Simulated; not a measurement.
# Molecular dynamics, with input and output: SiNH$_{6}$Cl (part 1 of 3)

SiNH$_{6}$Cl, computed with RKS B3LYP/def2-SVP.

It belongs to a series of runs on one base structure; here: dynamics from the highest image of the converged band. Figures and captions count atoms from 1; the log counts them from 0 in places.

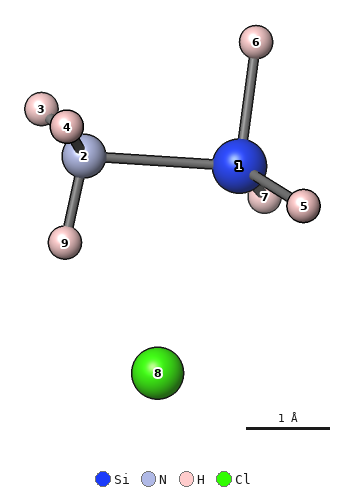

The starting structure (ball-and-stick view, seen at a tilt; atoms are numbered from 1 in the order of the input). Bond lengths as drawn: H–N 1.02 to 1.07 Å, H–Si 1.48 to 1.51 Å and N–Si 1.92 Å.

## Results in brief

- outcome: finished
- mean temperature over the second half: 54 K
- trajectory: 200 steps, 100 fs
- ensemble: nve
- temperature in the input: 100.0 K
- time step: 0.5 fs
- potential energy (last step): −21981.8079 eV
- mean-field energy (last step): −21981.8079 eV
- largest force (length of the vector) (last step): 0.993 eV/Å
- hardware: 1 thread of Arm Neoverse V2, 24 GiB of memory available, shared host
- wall time: 8.1 min
- peak memory: 0.14 GiB

## Notes

So short a trajectory is not equilibrated.

## The input
```yaml
crystal:
  periodic: [false, false, false]
  atoms:
    - { symbol: Si, position_ang: [0.076566, -0.09379, 0.082522] }
    - { symbol: "N", position_ang: [0.119223, -0.194314, 1.995486] }
    - { symbol: H, position_ang: [-0.806751, -0.197576, 2.434812] }
    - { symbol: H, position_ang: [0.672197, 0.558091, 2.418067] }
    - { symbol: H, position_ang: [1.373163, 0.291639, -0.50984] }
    - { symbol: H, position_ang: [-0.722519, 1.192329, 0.070415] }
    - { symbol: H, position_ang: [-0.83611, -1.083298, -0.523937] }
    - { symbol: Cl, position_ang: [1.449223, -2.31059, 0.762827] }
    - { symbol: H, position_ang: [0.632209, -1.132393, 2.082945] }
basis:
  gaussian: { orbitals: def2-SVP }
hamiltonian:
  xc: b3lyp
md:
  timestep: 0.5
  n_steps: 200
  ensemble: nve
  temperature: 100.0
  initial_velocities: maxwell_boltzmann
  seed: 9293
```

Launch command:
```bash
dft run input.yaml --threads 1 --pin off --max-ram 2048MiB --backend cpu --events-out ev --progress --plain --runs-dir out
```

## Log
```
Engine: dft, aarch64-unknown-linux-gnu
Functional definition: B3LYP
  parameter a0 = 0.2
  parameter ax = 0.72
  parameter ac = 0.81
  exchange = (1 - a0 - ax)*slater_x + ax*b88_x + a0*exact_x
  correlation = (1 - ac)*vwn_rpa_c + ac*lyp_c
833 factors; integrals over basis functions are off by at most 4.1e-4 eV
mean field evaluation 1: about -21978.1398 eV, gradient 4.3e1 eV
mean field evaluation 2: about -21976.0073 eV, gradient 5.3e1 eV
mean field evaluation 4: about -21981.8335 eV, gradient 1.8e0 eV
mean field evaluation 8: about -21981.8479 eV, gradient 6.0e-2 eV
mean field -21981.84792691 eV, -807.8180114823 hartree, gradient 6.0e-5 eV, S^2 0.000000; 0 other end points of the search recorded, 0 dependent functions left out
the calculation of the forces begins
reference -21981.84815720 eV, -807.8180199452 hartree; 22, 22 occupied and 58, 58 virtual orbitals, 833 factors
md step     0: t =     0.00 fs  T =   100.0 K  F+E_penalty+E_count = -21981.84792691 eV  E_kin = 0.090482 eV  conserved = -21981.75744491 eV  (24 SCF iters)
these checks for a lower state are left out or cut short: starts, cluster_reference, orbital_swaps, neighbouring_geometries, increment
833 factors; integrals over basis functions are off by at most 4.1e-4 eV
mean field evaluation 16: about -21981.8387 eV, gradient 6.8e-1 eV
mean field -21981.84541164 eV, -807.8179190479 hartree, gradient 1.9e-5 eV, S^2 0.000000; 0 other end points of the search recorded, 0 dependent functions left out
the calculation of the forces begins
reference -21981.84564231 eV, -807.8179275246 hartree; 22, 22 occupied and 58, 58 virtual orbitals, 833 factors
md step     1: t =     0.50 fs  T =    97.3 K  F+E_penalty+E_count = -21981.84541164 eV  E_kin = 0.088023 eV  conserved = -21981.75738904 eV  (23 SCF iters)
[... from here on the SCF iterations and repeated set-up lines of each step are left out, up to the last step ...]
md step     2: t =     1.00 fs  T =    89.5 K  F+E_penalty+E_count = -21981.83827345 eV  E_kin = 0.081017 eV  conserved = -21981.75725683 eV  (23 SCF iters)
md step     3: t =     1.50 fs  T =    79.0 K  F+E_penalty+E_count = -21981.82857027 eV  E_kin = 0.071469 eV  conserved = -21981.75710126 eV  (23 SCF iters)
md step     4: t =     2.00 fs  T =    68.3 K  F+E_penalty+E_count = -21981.81874796 eV  E_kin = 0.061775 eV  conserved = -21981.75697249 eV  (23 SCF iters)
md step     5: t =     2.50 fs  T =    59.6 K  F+E_penalty+E_count = -21981.81085036 eV  E_kin = 0.053946 eV  conserved = -21981.75690399 eV  (22 SCF iters)
md step     6: t =     3.00 fs  T =    54.2 K  F+E_penalty+E_count = -21981.80596937 eV  E_kin = 0.049059 eV  conserved = -21981.75691056 eV  (23 SCF iters)
md step     7: t =     3.50 fs  T =    52.0 K  F+E_penalty+E_count = -21981.80400277 eV  E_kin = 0.047016 eV  conserved = -21981.75698722 eV  (23 SCF iters)
md step     8: t =     4.00 fs  T =    51.5 K  F+E_penalty+E_count = -21981.80374182 eV  E_kin = 0.046633 eV  conserved = -21981.75710872 eV  (23 SCF iters)
md step     9: t =     4.50 fs  T =    50.9 K  F+E_penalty+E_count = -21981.80328943 eV  E_kin = 0.046058 eV  conserved = -21981.75723121 eV  (23 SCF iters)
md step    10: t =     5.00 fs  T =    48.0 K  F+E_penalty+E_count = -21981.80076756 eV  E_kin = 0.043467 eV  conserved = -21981.75730090 eV  (23 SCF iters)
md step    11: t =     5.50 fs  T =    41.9 K  F+E_penalty+E_count = -21981.79516201 eV  E_kin = 0.037889 eV  conserved = -21981.75727302 eV  (23 SCF iters)
md step    12: t =     6.00 fs  T =    33.0 K  F+E_penalty+E_count = -21981.78699089 eV  E_kin = 0.029851 eV  conserved = -21981.75714034 eV  (23 SCF iters)
md step    13: t =     6.50 fs  T =    23.7 K  F+E_penalty+E_count = -21981.77837523 eV  E_kin = 0.021423 eV  conserved = -21981.75695215 eV  (23 SCF iters)
md step    14: t =     7.00 fs  T =    17.1 K  F+E_penalty+E_count = -21981.77224990 eV  E_kin = 0.015449 eV  conserved = -21981.75680133 eV  (22 SCF iters)
md step    15: t =     7.50 fs  T =    15.7 K  F+E_penalty+E_count = -21981.77094554 eV  E_kin = 0.014175 eV  conserved = -21981.75677068 eV  (22 SCF iters)
md step    16: t =     8.00 fs  T =    20.0 K  F+E_penalty+E_count = -21981.77493229 eV  E_kin = 0.018054 eV  conserved = -21981.75687837 eV  (22 SCF iters)
md step    17: t =     8.50 fs  T =    28.2 K  F+E_penalty+E_count = -21981.78255089 eV  E_kin = 0.025487 eV  conserved = -21981.75706373 eV  (22 SCF iters)
md step    18: t =     9.00 fs  T =    37.2 K  F+E_penalty+E_count = -21981.79091987 eV  E_kin = 0.033689 eV  conserved = -21981.75723130 eV  (23 SCF iters)
md step    19: t =     9.50 fs  T =    44.3 K  F+E_penalty+E_count = -21981.79738426 eV  E_kin = 0.040074 eV  conserved = -21981.75731023 eV  (23 SCF iters)
md step    20: t =    10.00 fs  T =    47.9 K  F+E_penalty+E_count = -21981.80062292 eV  E_kin = 0.043338 eV  conserved = -21981.75728464 eV  (23 SCF iters)
md step    21: t =    10.50 fs  T =    48.4 K  F+E_penalty+E_count = -21981.80093713 eV  E_kin = 0.043752 eV  conserved = -21981.75718504 eV  (25 SCF iters)
md step    22: t =    11.00 fs  T =    47.2 K  F+E_penalty+E_count = -21981.79981368 eV  E_kin = 0.042752 eV  conserved = -21981.75706190 eV  (23 SCF iters)
md step    23: t =    11.50 fs  T =    46.6 K  F+E_penalty+E_count = -21981.79914768 eV  E_kin = 0.042185 eV  conserved = -21981.75696265 eV  (23 SCF iters)
md step    24: t =    12.00 fs  T =    48.2 K  F+E_penalty+E_count = -21981.80048685 eV  E_kin = 0.043567 eV  conserved = -21981.75691969 eV  (23 SCF iters)
md step    25: t =    12.50 fs  T =    52.6 K  F+E_penalty+E_count = -21981.80450200 eV  E_kin = 0.047555 eV  conserved = -21981.75694667 eV  (23 SCF iters)
md step    26: t =    13.00 fs  T =    59.4 K  F+E_penalty+E_count = -21981.81075968 eV  E_kin = 0.053722 eV  conserved = -21981.75703814 eV  (23 SCF iters)
md step    27: t =    13.50 fs  T =    67.0 K  F+E_penalty+E_count = -21981.81781305 eV  E_kin = 0.060644 eV  conserved = -21981.75716921 eV  (22 SCF iters)
md step    28: t =    14.00 fs  T =    73.3 K  F+E_penalty+E_count = -21981.82360971 eV  E_kin = 0.066312 eV  conserved = -21981.75729734 eV  (23 SCF iters)
md step    29: t =    14.50 fs  T =    76.0 K  F+E_penalty+E_count = -21981.82617393 eV  E_kin = 0.068803 eV  conserved = -21981.75737078 eV  (23 SCF iters)
md step    30: t =    15.00 fs  T =    74.1 K  F+E_penalty+E_count = -21981.82441502 eV  E_kin = 0.067068 eV  conserved = -21981.75734738 eV  (23 SCF iters)
md step    31: t =    15.50 fs  T =    68.0 K  F+E_penalty+E_count = -21981.81875650 eV  E_kin = 0.061535 eV  conserved = -21981.75722151 eV  (23 SCF iters)
md step    32: t =    16.00 fs  T =    59.8 K  F+E_penalty+E_count = -21981.81118457 eV  E_kin = 0.054143 eV  conserved = -21981.75704180 eV  (23 SCF iters)
md step    33: t =    16.50 fs  T =    52.6 K  F+E_penalty+E_count = -21981.80447633 eV  E_kin = 0.047580 eV  conserved = -21981.75689661 eV  (23 SCF iters)
md step    34: t =    17.00 fs  T =    48.6 K  F+E_penalty+E_count = -21981.80085335 eV  E_kin = 0.043990 eV  conserved = -21981.75686292 eV  (22 SCF iters)
md step    35: t =    17.50 fs  T =    48.5 K  F+E_penalty+E_count = -21981.80082466 eV  E_kin = 0.043870 eV  conserved = -21981.75695469 eV  (23 SCF iters)
md step    36: t =    18.00 fs  T =    50.7 K  F+E_penalty+E_count = -21981.80298977 eV  E_kin = 0.045879 eV  conserved = -21981.75711107 eV  (23 SCF iters)
md step    37: t =    18.50 fs  T =    52.7 K  F+E_penalty+E_count = -21981.80494110 eV  E_kin = 0.047699 eV  conserved = -21981.75724221 eV  (23 SCF iters)
md step    38: t =    19.00 fs  T =    52.3 K  F+E_penalty+E_count = -21981.80462233 eV  E_kin = 0.047337 eV  conserved = -21981.75728521 eV  (23 SCF iters)
md step    39: t =    19.50 fs  T =    48.7 K  F+E_penalty+E_count = -21981.80130728 eV  E_kin = 0.044076 eV  conserved = -21981.75723090 eV  (23 SCF iters)
md step    40: t =    20.00 fs  T =    42.7 K  F+E_penalty+E_count = -21981.79577824 eV  E_kin = 0.038665 eV  conserved = -21981.75711328 eV  (23 SCF iters)
md step    41: t =    20.50 fs  T =    36.3 K  F+E_penalty+E_count = -21981.78982952 eV  E_kin = 0.032846 eV  conserved = -21981.75698310 eV  (23 SCF iters)
md step    42: t =    21.00 fs  T =    31.6 K  F+E_penalty+E_count = -21981.78548341 eV  E_kin = 0.028597 eV  conserved = -21981.75688592 eV  (23 SCF iters)
md step    43: t =    21.50 fs  T =    30.3 K  F+E_penalty+E_count = -21981.78426404 eV  E_kin = 0.027413 eV  conserved = -21981.75685127 eV  (25 SCF iters)
md step    44: t =    22.00 fs  T =    33.0 K  F+E_penalty+E_count = -21981.78671601 eV  E_kin = 0.029826 eV  conserved = -21981.75688965 eV  (22 SCF iters)
md step    45: t =    22.50 fs  T =    38.9 K  F+E_penalty+E_count = -21981.79223266 eV  E_kin = 0.035240 eV  conserved = -21981.75699257 eV  (23 SCF iters)
md step    46: t =    23.00 fs  T =    46.5 K  F+E_penalty+E_count = -21981.79920348 eV  E_kin = 0.042073 eV  conserved = -21981.75713097 eV  (23 SCF iters)
md step    47: t =    23.50 fs  T =    53.3 K  F+E_penalty+E_count = -21981.80547951 eV  E_kin = 0.048219 eV  conserved = -21981.75726035 eV  (23 SCF iters)
md step    48: t =    24.00 fs  T =    57.2 K  F+E_penalty+E_count = -21981.80909074 eV  E_kin = 0.051762 eV  conserved = -21981.75732911 eV  (23 SCF iters)
md step    49: t =    24.50 fs  T =    57.2 K  F+E_penalty+E_count = -21981.80904733 eV  E_kin = 0.051748 eV  conserved = -21981.75729957 eV  (23 SCF iters)
md step    50: t =    25.00 fs  T =    53.8 K  F+E_penalty+E_count = -21981.80589386 eV  E_kin = 0.048719 eV  conserved = -21981.75717442 eV  (23 SCF iters)
md step    51: t =    25.50 fs  T =    49.3 K  F+E_penalty+E_count = -21981.80162891 eV  E_kin = 0.044619 eV  conserved = -21981.75700944 eV  (23 SCF iters)
md step    52: t =    26.00 fs  T =    46.3 K  F+E_penalty+E_count = -21981.79882317 eV  E_kin = 0.041930 eV  conserved = -21981.75689285 eV  (23 SCF iters)
md step    53: t =    26.50 fs  T =    46.8 K  F+E_penalty+E_count = -21981.79927581 eV  E_kin = 0.042383 eV  conserved = -21981.75689243 eV  (23 SCF iters)
md step    54: t =    27.00 fs  T =    50.8 K  F+E_penalty+E_count = -21981.80299802 eV  E_kin = 0.045990 eV  conserved = -21981.75700842 eV  (23 SCF iters)
md step    55: t =    27.50 fs  T =    56.4 K  F+E_penalty+E_count = -21981.80820811 eV  E_kin = 0.051034 eV  conserved = -21981.75717438 eV  (22 SCF iters)
md step    56: t =    28.00 fs  T =    60.8 K  F+E_penalty+E_count = -21981.81232737 eV  E_kin = 0.055023 eV  conserved = -21981.75730455 eV  (23 SCF iters)
md step    57: t =    28.50 fs  T =    61.8 K  F+E_penalty+E_count = -21981.81328723 eV  E_kin = 0.055942 eV  conserved = -21981.75734507 eV  (23 SCF iters)
md step    58: t =    29.00 fs  T =    58.7 K  F+E_penalty+E_count = -21981.81038168 eV  E_kin = 0.053089 eV  conserved = -21981.75729265 eV  (23 SCF iters)
md step    59: t =    29.50 fs  T =    52.1 K  F+E_penalty+E_count = -21981.80435755 eV  E_kin = 0.047177 eV  conserved = -21981.75718087 eV  (23 SCF iters)
md step    60: t =    30.00 fs  T =    44.1 K  F+E_penalty+E_count = -21981.79692326 eV  E_kin = 0.039868 eV  conserved = -21981.75705500 eV  (23 SCF iters)
md step    61: t =    30.50 fs  T =    36.6 K  F+E_penalty+E_count = -21981.79004530 eV  E_kin = 0.033091 eV  conserved = -21981.75695398 eV  (23 SCF iters)
md step    62: t =    31.00 fs  T =    31.4 K  F+E_penalty+E_count = -21981.78532054 eV  E_kin = 0.028417 eV  conserved = -21981.75690337 eV  (23 SCF iters)
md step    63: t =    31.50 fs  T =    29.4 K  F+E_penalty+E_count = -21981.78355640 eV  E_kin = 0.026643 eV  conserved = -21981.75691370 eV  (22 SCF iters)
md step    64: t =    32.00 fs  T =    30.5 K  F+E_penalty+E_count = -21981.78459528 eV  E_kin = 0.027615 eV  conserved = -21981.75698044 eV  (22 SCF iters)
md step    65: t =    32.50 fs  T =    33.5 K  F+E_penalty+E_count = -21981.78739273 eV  E_kin = 0.030310 eV  conserved = -21981.75708301 eV  (25 SCF iters)
md step    66: t =    33.00 fs  T =    36.7 K  F+E_penalty+E_count = -21981.79035980 eV  E_kin = 0.033175 eV  conserved = -21981.75718439 eV  (23 SCF iters)
md step    67: t =    33.50 fs  T =    38.4 K  F+E_penalty+E_count = -21981.79195056 eV  E_kin = 0.034710 eV  conserved = -21981.75724084 eV  (23 SCF iters)
md step    68: t =    34.00 fs  T =    37.7 K  F+E_penalty+E_count = -21981.79135448 eV  E_kin = 0.034138 eV  conserved = -21981.75721670 eV  (23 SCF iters)
md step    69: t =    34.50 fs  T =    35.3 K  F+E_penalty+E_count = -21981.78902040 eV  E_kin = 0.031910 eV  conserved = -21981.75711035 eV  (23 SCF iters)
md step    70: t =    35.00 fs  T =    32.8 K  F+E_penalty+E_count = -21981.78664629 eV  E_kin = 0.029679 eV  conserved = -21981.75696748 eV  (23 SCF iters)
md step    71: t =    35.50 fs  T =    32.7 K  F+E_penalty+E_count = -21981.78645436 eV  E_kin = 0.029589 eV  conserved = -21981.75686548 eV  (23 SCF iters)
md step    72: t =    36.00 fs  T =    36.6 K  F+E_penalty+E_count = -21981.79001288 eV  E_kin = 0.033146 eV  conserved = -21981.75686712 eV  (23 SCF iters)
md step    73: t =    36.50 fs  T =    44.6 K  F+E_penalty+E_count = -21981.79729402 eV  E_kin = 0.040317 eV  conserved = -21981.75697674 eV  (23 SCF iters)
md step    74: t =    37.00 fs  T =    54.7 K  F+E_penalty+E_count = -21981.80660775 eV  E_kin = 0.049470 eV  conserved = -21981.75713726 eV  (23 SCF iters)
md step    75: t =    37.50 fs  T =    64.3 K  F+E_penalty+E_count = -21981.81545559 eV  E_kin = 0.058185 eV  conserved = -21981.75727058 eV  (23 SCF iters)
md step    76: t =    38.00 fs  T =    71.2 K  F+E_penalty+E_count = -21981.82171673 eV  E_kin = 0.064392 eV  conserved = -21981.75732519 eV  (23 SCF iters)
md step    77: t =    38.50 fs  T =    74.2 K  F+E_penalty+E_count = -21981.82446090 eV  E_kin = 0.067165 eV  conserved = -21981.75729556 eV  (24 SCF iters)
md step    78: t =    39.00 fs  T =    73.9 K  F+E_penalty+E_count = -21981.82407387 eV  E_kin = 0.066864 eV  conserved = -21981.75720973 eV  (23 SCF iters)
md step    79: t =    39.50 fs  T =    71.5 K  F+E_penalty+E_count = -21981.82184141 eV  E_kin = 0.064733 eV  conserved = -21981.75710881 eV  (23 SCF iters)
md step    80: t =    40.00 fs  T =    68.8 K  F+E_penalty+E_count = -21981.81931767 eV  E_kin = 0.062289 eV  conserved = -21981.75702855 eV  (23 SCF iters)
md step    81: t =    40.50 fs  T =    67.2 K  F+E_penalty+E_count = -21981.81775324 eV  E_kin = 0.060761 eV  conserved = -21981.75699250 eV  (23 SCF iters)
md step    82: t =    41.00 fs  T =    67.1 K  F+E_penalty+E_count = -21981.81770870 eV  E_kin = 0.060698 eV  conserved = -21981.75701061 eV  (23 SCF iters)
md step    83: t =    41.50 fs  T =    68.3 K  F+E_penalty+E_count = -21981.81889173 eV  E_kin = 0.061813 eV  conserved = -21981.75707855 eV  (23 SCF iters)
md step    84: t =    42.00 fs  T =    69.7 K  F+E_penalty+E_count = -21981.82023370 eV  E_kin = 0.063057 eV  conserved = -21981.75717625 eV  (22 SCF iters)
md step    85: t =    42.50 fs  T =    69.6 K  F+E_penalty+E_count = -21981.82022257 eV  E_kin = 0.062954 eV  conserved = -21981.75726829 eV  (22 SCF iters)
md step    86: t =    43.00 fs  T =    66.5 K  F+E_penalty+E_count = -21981.81747121 eV  E_kin = 0.060160 eV  conserved = -21981.75731120 eV  (23 SCF iters)
```
